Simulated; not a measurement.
# HfN: single-point calculation

The run: single-point calculation of HfN (4 atoms in the cell). Method and program: DFT, LDA, all-electron LAPW, scalar-relativistic, no spin polarisation.

It belongs to a series of runs on one base structure; here: bulk in the slab's orientation, LAPW. Figures and captions count atoms from 1; the log counts them from 0 in places.

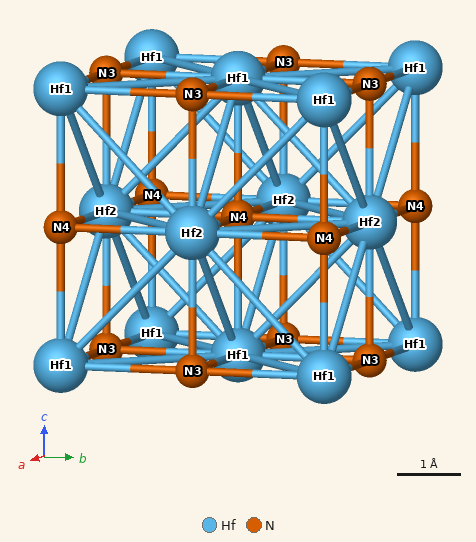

The structure as given in the input (ball-and-stick view of the cell 2 times as large as that of the calculation, set on its symmetry axes, seen slightly off an axis; atoms are numbered from 1 in the order of the input). An atom can appear more than once, as a periodic image.

### Input file
```yaml
crystal:
  lattice:
    - [2.2340571336, 2.2340571336, 0.0]
    - [-2.2340571336, 2.2340571336, 0.0]
    - [0.0, 0.0, 4.4681142673]
  atoms:
    - { symbol: Hf, position: [0.0, 0.0, 0.0] }
    - { symbol: Hf, position: [0.5, 0.5, 0.5] }
    - { symbol: "N", position: [0.5, 0.5, 0.0] }
    - { symbol: "N", position: [0.0, 0.0, 0.5] }
kpoints:
  mp_grid: { grid: [13, 13, 9] }
scf:
  occupations: { method: fermi_dirac, width: 0.08 }
hamiltonian:
  xc: lda
  pseudopotentials: { kind: all_electron, lapw: { basis_error: 0.001 } }
output:
  forces: true
  stress: true
  eigenvalues: true
```

Hardware: 2 threads of Intel Xeon (Granite Rapids), 64 GiB of memory available, shared host.

Run as:
```bash
dft run input.yaml --threads 2 --pin off --max-ram 4096MiB --backend cpu --events-out ev --progress --plain --runs-dir out
```

### What the program printed
```
LAPW: plane waves up to 9.597 Å⁻¹, error target 1.0e-3 eV per atom; small_component_spin mean_spin; N in spheres of 0.943 Å, 7 of its electrons in bands, Dirac shells []; Hf in spheres of 1.291 Å, 42 of its electrons in bands, Dirac shells [] (how accurate: hamiltonian.pseudopotentials.lapw.basis_error, Limitations)
Engine: dft, x86_64-unknown-linux-gnu
Pseudopotentials: kind: all_electron
Pseudopotential: Hf, LAPW, valence charge 42, lapw/all_electron/scalar/gaussian/Hf, Koelling and Harmon's equation, gaussian nucleus
Pseudopotential: N, LAPW, valence charge 7, lapw/all_electron/scalar/gaussian/N, Koelling and Harmon's equation, gaussian nucleus
Functional definition: SPW92
  exchange = slater_x
  correlation = pw_c
Crystal: 4 atoms, lattice volume = 44.601 Å³
Basis set: ecut = 350.8810747222254 eV, 673 PW (Γ), exchange–correlation at level 2
Bands: 59, of which v1, the nominal top of the filled ones, is band 49 counted from 1 (48 counted from 0)
Symmetry: 32 space group operations
Space group: Fm-3m (ITA 225), of the structure as read, at distance tolerance 3.5e-5 Å
k-points: 140 of 1521
Non-local potential: Hf, projectors of the file, none
Non-local potential: N, projectors of the file, none
Initial density: superposition of atomic densities (chi_scale 0.1, normalization cell, long waves kept (reshape's long-wave potential 0.00 eV rms))
Initial wavefunctions: plane waves of lowest kinetic energy (no species holds an atomic orbital)
Functional: x = slater, c = lda
iter 1 solved again at ethr=9.37e-3 eV; its pass at ethr=1.00e-1 eV (dr2=9.18e0 eV) is discarded
SCF iter   1: F=—  HF=-822983.719596 eV  |F-HF|=—  |Δ(HF+E_count)|=         —  Δρ=1.28e-1  dr2=9.18e0  ethr=9.37e-3  ⟨swp⟩=2.0  Hψ=51521  notcnv=0
preconditioner: auto → Kerker (q_TF=auto, 3.111 Å⁻¹)  [metal: Δε(μ)=0.011 eV  Ē_g=18.910 eV  σ=0.080 eV  W_gap=0.03  n_scr=20 (ndim 8)  ℏωp=42.3 eV  f_vac=0.000  D(μ)=1.08/eV (n_scr^D=6)]
iter 2 solved again at ethr=3.99e-4 eV; its pass at ethr=9.37e-3 eV (dr2=3.91e-1 eV) is discarded
SCF iter   2: F=—  HF=-822980.066464 eV  |F-HF|=—  |Δ(HF+E_count)|=    3.65e0  Δρ=2.82e-2  dr2=3.91e-1  ethr=3.99e-4  ⟨swp⟩=2.0  Hψ=41162  notcnv=0
SCF iter   3: F=—  HF=-822979.950724 eV  |F-HF|=—  |Δ(HF+E_count)|=         —  Δρ=3.36e-2  dr2=7.06e-1  ethr=3.99e-4  ⟨swp⟩=2.0  Hψ=26046  notcnv=0
the basis was enlarged: its passes take 227.5 KiB over the memory plan, 2 of 2 planned eigensolver slots
SCF iter   4: F=—  HF=-822979.940567 eV  |F-HF|=—  |Δ(HF+E_count)|=   1.02e-2  Δρ=1.62e-2  dr2=1.67e-1  ethr=3.99e-4  ⟨swp⟩=2.0  Hψ=24631  notcnv=0
SCF iter   5: F=—  HF=-822979.781580 eV  |F-HF|=—  |Δ(HF+E_count)|=   1.59e-1  Δρ=4.04e-3  dr2=3.06e-3  ethr=1.71e-4  ⟨swp⟩=2.0  Hψ=24888  notcnv=0
SCF iter   6: F=—  HF=-822979.778206 eV  |F-HF|=—  |Δ(HF+E_count)|=   3.37e-3  Δρ=1.81e-3  dr2=2.17e-3  ethr=3.12e-6  ⟨swp⟩=2.8  Hψ=25294  notcnv=0
SCF iter   7: F=—  HF=-822979.777819 eV  |F-HF|=—  |Δ(HF+E_count)|=   3.87e-4  Δρ=5.34e-4  dr2=1.49e-4  ethr=2.21e-6  ⟨swp⟩=2.0  Hψ=25012  notcnv=0
SCF iter   8: F=—  HF=-822979.777813 eV  |F-HF|=—  |Δ(HF+E_count)|=   5.93e-6  Δρ=1.26e-4  dr2=7.92e-6  ethr=1.52e-7  ⟨swp⟩=2.0  Hψ=25012  notcnv=0
SCF iter   9: F=—  HF=-822979.777811 eV  |F-HF|=—  |Δ(HF+E_count)|=   1.88e-6  Δρ=3.66e-5  dr2=5.49e-7  ethr=8.08e-9  ⟨swp⟩=2.0  Hψ=25012  notcnv=0
SCF iter  10: F=—  HF=-822979.777811 eV  |F-HF|=—  |Δ(HF+E_count)|=   1.42e-7  Δρ=1.08e-5  dr2=5.60e-8  ethr=5.60e-10  ⟨swp⟩=2.0  Hψ=25012  notcnv=0
SCF iter  11: F=-822979.777811 eV  HF=-822979.777811 eV  |F-HF|=5.12e-8  |Δ(HF+E_count)|=   1.16e-8  Δρ=6.72e-6  dr2=2.40e-8  ethr=5.71e-11  ⟨swp⟩=3.0  Hψ=25839  notcnv=0
SCF 1 converged in 11 iterations: F = -822979.777811 eV  dr2 = 2.40e-8
```

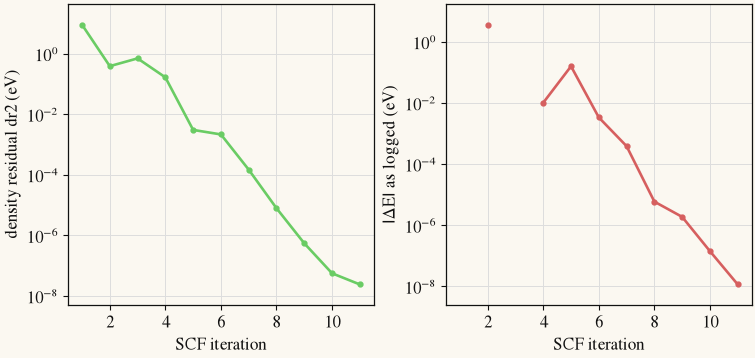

Convergence of the self-consistent field: density residual dr2 and size of the energy change against the SCF iteration. The residual falls almost steadily, with no more than small rises.

```
SCF converged after 11 iterations
Free energy (F): -822979.777811 eV
Harris-Foulkes:  -822979.777811 eV  (|F-HF|=5.12e-8)
Internal energy: -822979.752607 eV  (E = F + TS)
E sigma→0 (E₀):  -822979.765209 eV
Entropy (-TS):   -0.025204 eV (-6.301 meV/atom)
Fermi energy:    24.677831 eV
--- Per-component energies (eV) ---
  E_band       = -8698.039701
  E_kinetic    = 915128.359686
  E_xc         = -16698.818977
  E_electrostatic = -1721409.293316  (all electrons and nuclei)
  E_smearing   = -0.025204  (= −TS)
  E_closure    = 0.000000  (closes the sum)
  E_atoms      = -822937.351189  (free atoms, spherical and without spin; not in F)
  Σ components = -822979.777811   (vs F -822979.777811, Δ=0.00e0)
  Basis errors (estimates in eV, not in F): energy 3.4e-4 per atom: plane waves 3.1e-4 (1.7e-4 summed), levels above the bands 2.3e-47, relativity 9.3e-9, radial functions 3.6e-5, core shells 6.7e-7; eigenvalues (radial functions only) 5.4e-6; not estimated: angular momenta, meshes, grids; target (lapw.basis_error) 1.0e-3; muffin-tin radii N 0.943 Å, Hf 1.291 Å
--- Forces (eV/Å), atoms counted from 1 ---
  atom   1  Hf    -0.00000000    -0.00000000    -0.00000000
  atom   2  Hf    -0.00000000    -0.00000000    -0.00000000
  atom   3  N      0.00000000    -0.00000000    -0.00000000
  atom   4  N      0.00000000    -0.00000000    -0.00000000
  max |Σ_I F_I| component: 5.72e-30 eV/Å
--- Stress (GPa, compression-positive) ---
       -0.022963       0.000000       0.000000
        0.000000      -0.022963       0.000000
        0.000000       0.000000       0.488419
  P = ⅓ Tr σ = 0.1475 GPa (1.475 kbar)
--- Band table (eV; the first three rows and the last of 140) ---
  k-point 0: bands = ["-349.5877", "-349.5877", "-348.4719", "-348.4719", "-348.4719", "-348.4719", "-348.4712", "-348.4712", "-176.8536", "-176.8536", "-176.8530", "-176.8530", "-176.8513", "-176.8513", "-176.8506", "-176.8506", "-176.8506", "-176.8506", "-37.8971", "-37.8008", "-7.1905", "-6.6398", "-6.6398", "-6.2881", "-6.2881", "-6.2867", "7.1978", "8.3096", "12.1154", "12.1154", "12.1159", "12.1561", "12.1704", "12.1704", "12.1886", "12.2151", "12.2218", "12.2218", "12.2436", "12.2669", "12.2669", "12.2671", "19.3275", "20.6754", "21.0909", "21.0909", "21.7745", "21.7745", "21.7750", "24.2315", "24.2329", "24.2329", "26.6333", "26.6340", "26.8992", "28.8669", "30.3904", "30.3904", "30.6839"]
  k-point 1: bands = ["-349.5877", "-349.5877", "-348.4719", "-348.4719", "-348.4719", "-348.4719", "-348.4712", "-348.4712", "-176.8536", "-176.8536", "-176.8530", "-176.8530", "-176.8513", "-176.8513", "-176.8506", "-176.8506", "-176.8506", "-176.8506", "-37.8942", "-37.8037", "-7.1697", "-6.6294", "-6.6294", "-6.3219", "-6.2989", "-6.2989", "7.2990", "8.3515", "12.1181", "12.1181", "12.1191", "12.1584", "12.1710", "12.1710", "12.1909", "12.2201", "12.2213", "12.2213", "12.2405", "12.2646", "12.2648", "12.2648", "19.0874", "20.7507", "21.0608", "21.0608", "21.1430", "21.6192", "21.6192", "24.0611", "24.5528", "24.5528", "26.6886", "26.8722", "27.5220", "28.7824", "30.3041", "30.3041", "30.4464"]
  k-point 2: bands = ["-349.5877", "-349.5877", "-348.4719", "-348.4719", "-348.4719", "-348.4719", "-348.4712", "-348.4712", "-176.8536", "-176.8536", "-176.8530", "-176.8530", "-176.8513", "-176.8513", "-176.8506", "-176.8506", "-176.8506", "-176.8506", "-37.8858", "-37.8121", "-7.1079", "-6.5993", "-6.5993", "-6.4199", "-6.3298", "-6.3298", "7.5755", "8.4513", "12.1258", "12.1258", "12.1302", "12.1651", "12.1714", "12.1714", "12.1974", "12.2208", "12.2208", "12.2316", "12.2319", "12.2575", "12.2589", "12.2589", "18.5248", "19.9307", "20.9737", "20.9860", "20.9860", "21.3203", "21.3203", "23.6135", "25.3320", "25.3320", "26.8508", "27.1000", "28.5475", "29.1757", "29.8677", "29.9976", "29.9976"]
  k-point 139: bands = ["-349.5877", "-349.5877", "-348.4719", "-348.4719", "-348.4719", "-348.4719", "-348.4712", "-348.4712", "-176.8536", "-176.8536", "-176.8530", "-176.8530", "-176.8513", "-176.8513", "-176.8506", "-176.8506", "-176.8506", "-176.8506", "-37.8015", "-37.8013", "-6.9841", "-6.9625", "-6.8993", "-6.8672", "-6.6596", "-6.6531", "8.9638", "8.9661", "12.1713", "12.1723", "12.1876", "12.1906", "12.1914", "12.1933", "12.2127", "12.2139", "12.2155", "12.2165", "12.2430", "12.2433", "12.2868", "12.2872", "18.3553", "18.3664", "19.1744", "19.1876", "19.2372", "19.2620", "25.1930", "25.2069", "26.5356", "26.5532", "30.2971", "30.3185", "30.4457", "30.6093", "31.1720", "31.3114", "35.3127"]
```

### Summary

- outcome: converged
- space group (tolerance 0.01 Å): Fm-3m (225)
- electrons in bands (core shells apart): 98
- free energy: −822979.7778 eV
- Fermi energy: 24.678 eV
- pressure: 0.15 GPa
- largest force (length of the vector): under 0.001 eV/Å
- wall time: 41 s (CPU time 80 s)
- peak memory: 1.2 GiB

### Remarks

Spin–orbit coupling is left out, which matters for Hf.
